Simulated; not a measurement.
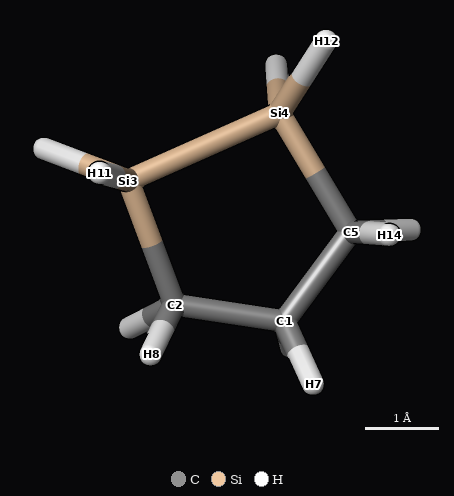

**Figure 1.** The starting structure (stick view, seen at a tilt; atoms are numbered from 1 in the order of the input). Bond lengths as drawn: C–C 1.53 Å, C–H 1.11 Å, C–Si 1.90 Å, H–Si 1.51 Å and Si–Si 2.34 Å.

# Geometry relaxation of C3H10Si2

- system: C3H10Si2, SMILES C1C[SiH2][SiH2]C1
- method: RKS SPW92 (LDA)/def2-SVP

The input holds or restrains some coordinates. Figures and captions count atoms from 1; the log counts them from 0 in places.

## What the program printed
```
The last accepted step is kept in [file] (removed where the run ends without a failure and the disk answers)
Engine: dft, x86_64-unknown-linux-gnu
Functional definition: SPW92
  exchange = slater_x
  correlation = pw_c
1446 factors; their error is unknown
mean field evaluation 1: about -18913.1403 eV, gradient 7.2e1 eV
mean field evaluation 2: about -18870.4909 eV, gradient 1.4e2 eV
mean field evaluation 4: about -18926.9056 eV, gradient 6.7e0 eV
mean field evaluation 8: about -18927.0376 eV, gradient 3.0e-1 eV
mean field evaluation 16: about -18926.9366 eV, gradient 2.2e-3 eV
mean field -18926.93657892 eV, -695.5520901370 hartree, gradient 6.8e-5 eV, S^2 0.000000; 0 other end points of the search recorded, 0 dependent functions left out
the calculation of the forces begins
reference -18926.93661593 eV, -695.5520914969 hartree; 28, 28 occupied and 100, 100 virtual orbitals, 1446 factors
relax step   1: F+E_penalty+E_count = -18926.93657892 eV  Δ(F+E_penalty+E_count) = +0.000e0 eV  max|allowed force component| = 4.127e-1 eV/Å  Δτ_max = 0.0000 Å  (29 SCF iters, accepted)
these checks for a lower state are left out or cut short: starts, cluster_reference, orbital_swaps, neighbouring_geometries, increment
1446 factors; their error is unknown
mean field -18927.14625151 eV, -695.5597954626 hartree, gradient 1.7e-5 eV, S^2 0.000000; 0 other end points of the search recorded, 0 dependent functions left out
the calculation of the forces begins
reference -18927.14628860 eV, -695.5597968255 hartree; 28, 28 occupied and 100, 100 virtual orbitals, 1446 factors
relax step   2: F+E_penalty+E_count = -18927.14625151 eV  Δ(F+E_penalty+E_count) = -2.097e-1 eV  max|allowed force component| = 4.639e-1 eV/Å  Δτ_max = 0.1951 Å  (27 SCF iters, accepted)
these checks for a lower state are left out or cut short: starts, cluster_reference, orbital_swaps, neighbouring_geometries, increment
1446 factors; their error is unknown
mean field evaluation 32: about -18927.1998 eV, gradient 2.2e-3 eV
mean field -18927.19982897 eV, -695.5617643977 hartree, gradient 1.9e-5 eV, S^2 0.000000; 0 other end points of the search recorded, 0 dependent functions left out
the calculation of the forces begins
reference -18927.19986616 eV, -695.5617657644 hartree; 28, 28 occupied and 100, 100 virtual orbitals, 1446 factors
relax step   3: F+E_penalty+E_count = -18927.19982897 eV  Δ(F+E_penalty+E_count) = -5.358e-2 eV  max|allowed force component| = 1.433e-1 eV/Å  Δτ_max = 0.2000 Å  (27 SCF iters, accepted)
these checks for a lower state are left out or cut short: starts, cluster_reference, orbital_swaps, neighbouring_geometries, increment
1446 factors; their error is unknown
mean field -18927.22913332 eV, -695.5628413128 hartree, gradient 2.0e-5 eV, S^2 0.000000; 0 other end points of the search recorded, 0 dependent functions left out
the calculation of the forces begins
reference -18927.22917039 eV, -695.5628426752 hartree; 28, 28 occupied and 100, 100 virtual orbitals, 1446 factors
relax step   4: F+E_penalty+E_count = -18927.22913332 eV  Δ(F+E_penalty+E_count) = -2.930e-2 eV  max|allowed force component| = 5.262e-2 eV/Å  Δτ_max = 0.1289 Å  (29 SCF iters, accepted)
these checks for a lower state are left out or cut short: starts, cluster_reference, orbital_swaps, neighbouring_geometries, increment
1446 factors; their error is unknown
mean field -18927.22984670 eV, -695.5628675292 hartree, gradient 2.0e-5 eV, S^2 0.000000; 0 other end points of the search recorded, 0 dependent functions left out
the calculation of the forces begins
reference -18927.22988376 eV, -695.5628688909 hartree; 28, 28 occupied and 100, 100 virtual orbitals, 1446 factors
relax step   5: F+E_penalty+E_count = -18927.22984670 eV  Δ(F+E_penalty+E_count) = -7.134e-4 eV  max|allowed force component| = 1.370e-2 eV/Å  Δτ_max = 0.0212 Å  (30 SCF iters, accepted)
1446 factors; their error is unknown
mean field evaluation 64: about -18927.2298 eV, gradient 3.3e-3 eV
```

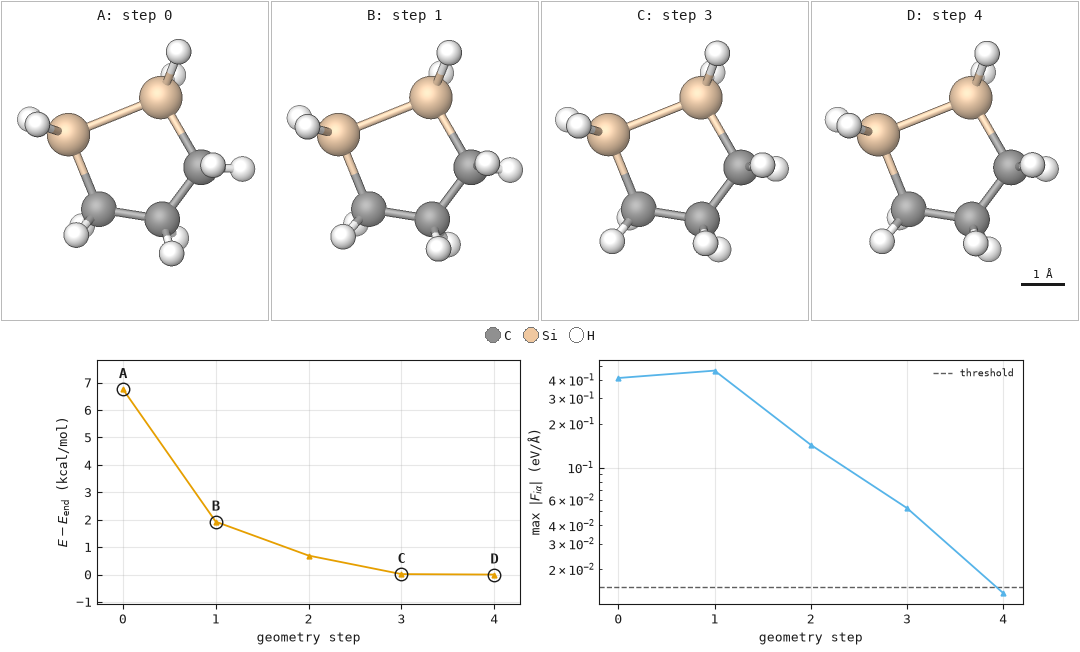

**Figure 2.** Frames of the restrained relaxation (ball-and-stick view, seen on its broad side) above the curves, on which the letters mark them (the first geometry is step 0 here and step 1 in the log).

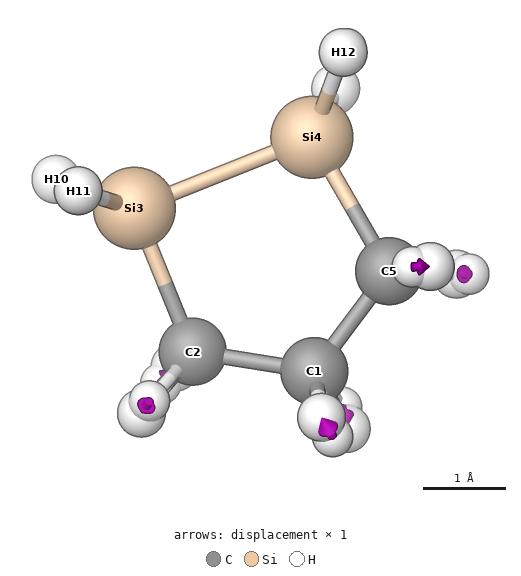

**Figure 3.** Start (faint) and end (solid) with the displacements as pink arrows, at true length (ball-and-stick view, seen on its broad side). The two geometries are laid on each other by the best rigid fit. H7 moves most after the best rigid fit: 0.35 Å. By element the largest moves are H 0.35 Å, C 0.01 Å, Si 0.01 Å. Among the angles that change: C5–C1–H6 101.5° → 109.6°, C2–C1–H6 101.3° → 108.5°, C2–C1–H7 115.0° → 107.9°. Over 4 geometry steps the energy falls by 6.76 kcal/mol. Largest force component: 0.41 eV/Å at the start, 0.014 eV/Å at the end. (Atoms are counted from 1 in the order of the input.)

```
mean field -18927.22984670 eV, -695.5628675292 hartree, gradient 2.3e-5 eV, S^2 0.000000; 1 other end points of the search recorded, 0 dependent functions left out
the calculation of the forces begins
reference -18927.22988376 eV, -695.5628688909 hartree; 28, 28 occupied and 100, 100 virtual orbitals, 1446 factors
Total energy: -18927.22988376 eV, -695.5628688909 hartree
Atom 0 at    -1.029050     0.684289     0.585876 Å, force    -0.424619    -0.166526     0.212588 eV/Å
Atom 1 at     0.137754     0.093740     1.373049 Å, force     0.505836     0.220209     0.670332 eV/Å
Atom 2 at     1.327631    -1.106030     0.499366 Å, force    -0.513594     0.114583    -0.319172 eV/Å
Atom 3 at     0.571607    -0.309169    -1.561804 Å, force     0.194522    -0.065467    -0.233510 eV/Å
Atom 4 at    -0.990978     0.577104    -0.936250 Å, force     0.242445    -0.080726    -0.342949 eV/Å
Atom 5 at    -1.151609     1.749102     0.881730 Å, force     0.003409    -0.004435     0.005541 eV/Å
Atom 6 at    -1.962311     0.192402     0.938177 Å, force    -0.004496    -0.007206     0.011859 eV/Å
Atom 7 at    -0.211390    -0.335795     2.338615 Å, force     0.002658     0.013599    -0.007545 eV/Å
Atom 8 at     0.829669     0.915487     1.679635 Å, force    -0.010782    -0.013703     0.001813 eV/Å
Atom 9 at     2.758237    -0.827991     0.873715 Å, force     0.004591     0.006561    -0.000241 eV/Å
Atom 10 at     1.029692    -2.561831     0.754661 Å, force    -0.003500    -0.010367    -0.000503 eV/Å
Atom 11 at     0.252659    -1.338549    -2.618294 Å, force     0.002602     0.002274     0.002016 eV/Å
Atom 12 at     1.545324     0.670453    -2.176878 Å, force    -0.001656    -0.007930     0.003904 eV/Å
Atom 13 at    -1.866951     0.014460    -1.325547 Å, force     0.001297    -0.004317    -0.000838 eV/Å
Atom 14 at    -1.036198     1.573455    -1.426532 Å, force     0.001285     0.003452    -0.003298 eV/Å
Dipole moment:    -0.179647     0.139227     0.149589 e Å
```

## Trajectory as extended XYZ (Å, eV, eV/Å), 5 frames, from step=1 to step=5
```
15
Properties=species:S:1:pos:R:3:forces:R:3 step=1 energy=-18926.93658
C    -1.0291    0.6843    0.5859    1.1061   2.3470  -0.2368
C     0.1378    0.0937    1.3730   -0.4689  -1.3475   1.0800
Si    1.3276   -1.1060    0.4994   -0.2322   0.4039  -0.4990
Si    0.5716   -0.3092   -1.5618    0.2551   0.3344  -0.2476
C    -0.9910    0.5771   -0.9363   -0.6000  -1.6785  -0.1418
H    -0.8645    1.7738    0.7356   -0.3448   0.2011   0.2543
H    -2.0321    0.5147    1.0348    0.1264  -0.4127  -0.1160
H    -0.3376   -0.5363    2.1590    0.2232  -0.0350   0.2773
H     0.7551    0.8159    1.9534   -0.1475   0.1792  -0.2418
H     2.7549   -0.7725    0.8441    0.0196  -0.0576  -0.0285
H     1.0849   -2.5719    0.7551   -0.0586   0.0371   0.0695
H     0.2921   -1.2865   -2.6760   -0.0572  -0.0061   0.0198
H     1.5251    0.7245   -2.1178    0.1045  -0.0648  -0.0135
H    -1.7920   -0.1579   -1.1810   -0.0677  -0.0116  -0.4082
H    -1.2525    1.4855   -1.5194    0.1420   0.1112   0.2323
15
Properties=species:S:1:pos:R:3:forces:R:3 step=2 energy=-18927.14625
C    -1.0291    0.6843    0.5859   -0.1939   1.2421   0.2765
C     0.1378    0.0937    1.3730    0.0194  -0.6098   1.1719
Si    1.3276   -1.1060    0.4994   -0.3121   0.2993  -0.4524
Si    0.5716   -0.3092   -1.5618    0.3146   0.2057  -0.2473
C    -0.9910    0.5771   -0.9363   -0.3302  -0.8976  -0.4136
H    -1.0191    1.7884    0.8209   -0.1802  -0.4630  -0.0088
H    -2.0165    0.3248    0.9930    0.4639   0.0129  -0.2233
H    -0.2642   -0.4959    2.2390    0.1005   0.2264  -0.0705
H     0.7601    0.8855    1.8578   -0.0584  -0.0871  -0.1858
H     2.7648   -0.7977    0.8274   -0.0020  -0.0253  -0.0039
H     1.0577   -2.5597    0.7955   -0.0321   0.0235   0.0190
H     0.2647   -1.2885   -2.6674   -0.0226  -0.0039   0.0166
H     1.5722    0.6842   -2.1151    0.0049  -0.0451  -0.0086
H    -1.8070   -0.1118   -1.2832    0.0994   0.2295   0.0269
H    -1.1786    1.5413   -1.4629    0.1288  -0.1075   0.1034
15
Properties=species:S:1:pos:R:3:forces:R:3 step=3 energy=-18927.19983
C    -1.0291    0.6843    0.5859   -0.4777  -0.5134   0.1808
C     0.1378    0.0937    1.3730    0.6057   0.3714   0.7416
Si    1.3276   -1.1060    0.4994   -0.6837  -0.0510  -0.2311
Si    0.5716   -0.3092   -1.5618    0.0492  -0.3407  -0.2206
C    -0.9910    0.5771   -0.9363    0.4269   0.0312  -0.2723
H    -1.1767    1.7372    0.8926   -0.0238   0.1376   0.0435
H    -1.9482    0.1500    0.9241    0.0380   0.1433   0.0116
H    -0.2237   -0.3628    2.3217    0.0272   0.0008  -0.0166
H     0.8133    0.9140    1.7160   -0.0147   0.0297  -0.0104
H     2.7791   -0.8851    0.8284   -0.0173   0.0751   0.0457
H     0.9588   -2.5242    0.8645    0.0878  -0.0415  -0.1424
H     0.1738   -1.3248   -2.6099    0.1261   0.0228   0.0128
H     1.6163    0.5969   -2.1647   -0.0639   0.1053  -0.0449
H    -1.8523   -0.0132   -1.3110   -0.0308   0.0135  -0.0868
H    -1.0509    1.5696   -1.4318   -0.0490   0.0160  -0.0111
15
Properties=species:S:1:pos:R:3:forces:R:3 step=4 energy=-18927.22913
C    -1.0291    0.6843    0.5859   -0.4793  -0.2859   0.2246
C     0.1378    0.0937    1.3730    0.4683   0.2043   0.6846
Si    1.3276   -1.1060    0.4994   -0.5036   0.0592  -0.2718
Si    0.5716   -0.3092   -1.5618    0.1954  -0.0992  -0.1829
C    -0.9910    0.5771   -0.9363    0.2460  -0.0928  -0.3575
H    -1.1558    1.7459    0.8852   -0.0091   0.0430   0.0084
H    -1.9600    0.1825    0.9387    0.0479   0.0516  -0.0232
H    -0.2165   -0.3348    2.3371    0.0096  -0.0114  -0.0097
H     0.8257    0.9134    1.6885    0.0250   0.0256  -0.0116
H     2.7576   -0.8205    0.8771   -0.0162  -0.0054  -0.0163
H     1.0327   -2.5645    0.7668    0.0101   0.0526  -0.0196
H     0.2602   -1.3345   -2.6237   -0.0041   0.0026  -0.0039
H     1.5556    0.6675   -2.1585    0.0116   0.0268  -0.0267
H    -1.8661    0.0127   -1.3271    0.0145   0.0221   0.0083
H    -1.0315    1.5730   -1.4276   -0.0161   0.0070  -0.0026
15
Properties=species:S:1:pos:R:3:forces:R:3 step=5 energy=-18927.22985
C    -1.0291    0.6843    0.5859   -0.4246  -0.1665   0.2126
C     0.1378    0.0937    1.3730    0.5058   0.2202   0.6703
Si    1.3276   -1.1060    0.4994   -0.5136   0.1146  -0.3192
Si    0.5716   -0.3092   -1.5618    0.1945  -0.0655  -0.2335
C    -0.9910    0.5771   -0.9363    0.2424  -0.0807  -0.3429
H    -1.1516    1.7491    0.8817    0.0034  -0.0044   0.0055
H    -1.9623    0.1924    0.9382   -0.0045  -0.0072   0.0119
H    -0.2114   -0.3358    2.3386    0.0027   0.0136  -0.0075
H     0.8297    0.9155    1.6796   -0.0108  -0.0137   0.0018
H     2.7582   -0.8280    0.8737    0.0046   0.0066  -0.0002
H     1.0297   -2.5618    0.7547   -0.0035  -0.0104  -0.0005
H     0.2527   -1.3385   -2.6183    0.0026   0.0023   0.0020
H     1.5453    0.6705   -2.1769   -0.0017  -0.0079   0.0039
H    -1.8670    0.0145   -1.3255    0.0013  -0.0043  -0.0008
H    -1.0362    1.5735   -1.4265    0.0013   0.0035  -0.0033
```

This output came from the following input.

## Input file
```yaml
crystal:
  periodic: [false, false, false]
  atoms:
    - { symbol: C, position_ang: [-1.02905, 0.684289, 0.585876] }
    - { symbol: C, position_ang: [0.137754, 0.09374, 1.373049] }
    - { symbol: Si, position_ang: [1.327631, -1.10603, 0.499366] }
    - { symbol: Si, position_ang: [0.571607, -0.309169, -1.561804] }
    - { symbol: C, position_ang: [-0.990978, 0.577104, -0.93625] }
    - { symbol: H, position_ang: [-0.864477, 1.773829, 0.73558] }
    - { symbol: H, position_ang: [-2.032056, 0.514713, 1.034835] }
    - { symbol: H, position_ang: [-0.337622, -0.536282, 2.159015] }
    - { symbol: H, position_ang: [0.755132, 0.815904, 1.953448] }
    - { symbol: H, position_ang: [2.754924, -0.772477, 0.844099] }
    - { symbol: H, position_ang: [1.084921, -2.571912, 0.755134] }
    - { symbol: H, position_ang: [0.292102, -1.286512, -2.676011] }
    - { symbol: H, position_ang: [1.525097, 0.724458, -2.117792] }
    - { symbol: H, position_ang: [-1.791988, -0.157906, -1.181032] }
    - { symbol: H, position_ang: [-1.252458, 1.485452, -1.519369] }
basis:
  gaussian: { orbitals: def2-SVP }
hamiltonian:
  xc: lda
output:
  forces: true
relax:
  f_tol: 0.015
  max_steps: 60
  escape_saddle: false
  constraints: [{ sites: [1, 2, 3, 4] }, { sites: [3, 4, 0, 1] }]
```

Launched with:
```bash
dft run input.yaml --threads 1 --pin off --max-ram 2560MiB --backend cpu --events-out ev --progress --plain --runs-dir out
```

## Results in brief

| quantity | value |
| --- | --- |
| outcome | converged under the restraints of the input |
| total energy | −18927.2299 eV |
| mean-field energy | −18927.2299 eV |
| largest force (length of the vector) at the end, held atoms and coordinates included | 0.868 eV/Å |
| hardware | 1 thread of Intel Xeon (Sapphire Rapids), 64 GiB of memory available, shared host |
| wall time | 15 s |
| peak memory | 0.17 GiB |
